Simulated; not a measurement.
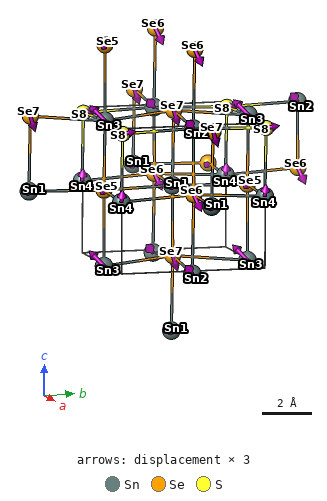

A relaxation of a crystal of Sn$_{4}$Se$_{3}$S (a generated structure, set up in P1) (coarse preliminary run). The starting structure is drawn; purple arrows show the displacements (the part carried along by the change of the cell is left out), 3 times their true length.

The picture is a ball-and-stick view of the cell of the calculation, seen slightly off an axis.

These are results of an electronic-structure code, DFT PBE, scalar-relativistic, plane waves, PAW, not measurements.

Input file:
```yaml
crystal:
  lattice:
    - [6.0350057845, 0.0195499824, 0.0772791361]
    - [0.0195499824, 6.0871662064, 0.0026943473]
    - [0.0772791361, 0.0026943473, 6.0452710788]
  atoms:
    - { symbol: Sn, position: [0.4947010019, 0.4893449159, 0.5163810339] }
    - { symbol: Sn, position: [0.0019581413, 0.4929653719, -0.0180966252] }
    - { symbol: Sn, position: [0.5073387966, 0.0131631617, -0.0188109138] }
    - { symbol: Sn, position: [0.0134847672, -0.0080312821, 0.4965482578] }
    - { symbol: Se, position: [0.4813136325, 0.0163966843, 0.5007522785] }
    - { symbol: Se, position: [-0.0056218902, 0.5018431222, 0.5245059587] }
    - { symbol: Se, position: [0.4687714913, 0.5027051991, 0.0286578131] }
    - { symbol: S, position: [0.0380540594, -0.008387173, -0.029937803] }
basis:
  ecutwfc: 420
kpoints:
  mp_grid: { grid: [4, 4, 4] }
hamiltonian:
  xc: pbe
scf:
  occupations: { method: gaussian, width: 0.2 }
  lower_state_search: "off"
output:
  forces: true
  stress: true
  eigenvalues: true
relax:
  adjacent_minimum: "off"
  f_tol: 0.025
  max_steps: 60
  cell: { stress_tol: 0.25 }
```

Run as
```bash
dft run input.yaml --threads 4 --pin off --max-ram 8192MiB --backend cpu --events-out ev --progress --plain --runs-dir out
```

Question: What did the optimiser do to the structure, and how much energy did it gain?

Answer: The largest move relative to the cell is that of Sn3, 0.34 Å roughly along [−1 −1 1]. By element the largest moves are Sn 0.34 Å, Se 0.29 Å, S 0.20 Å. The drawn cell changes as follows: a 6.036 → 6.215 Å (+3.0 %), b 6.087 → 6.093 Å (+0.1 %), c 6.046 → 6.087 Å (+0.7 %), α 89.9° → 91.5°, β 88.5° → 90.7°, γ 89.6° → 89.5°; the volume changes by +3.8 %. Some distances before and after: Sn1–Se6 3.019 → 3.414 Å, Sn2–Se6 2.767 → 3.156 Å, Sn2–S8 3.045 → 3.377 Å, Sn2–Se6 (another image) 3.280 → 2.951 Å. Bond angles that change, for instance: Sn1–Se7–Sn2 100.2° → 87.7°, Sn2–Se6–Sn4 92.0° → 79.8°, Se6–Sn2–Se7 98.1° → 86.8°. The space group, which depends on the tolerance, stays P1 (No. 1). Over 8 accepted moves (10 points after the start) the energy falls by 24.6 meV per atom. Largest force component: 0.33 eV/Å at the start, 0.012 eV/Å at the end. The pressure goes from −0.13 to 0.00 GPa. The line search rejected the trial step at point 6 of the run, counted from 0. At 1 point the geometry stayed and the basis and grid were re-selected for the new cell (energy shift of 0.2 meV per atom at most each time).

Limits of the set-up: without a dispersion correction the spacing of layers or molecules that only dispersion holds together is unreliable.

Run time: the PBE cell relaxation behind this (8 atoms in its input) took 69 s of wall time on 4 threads of Intel Xeon 6975P-C (Granite Rapids), with a peak memory of 0.91 GiB. The host was shared with other jobs. The program was a development build.
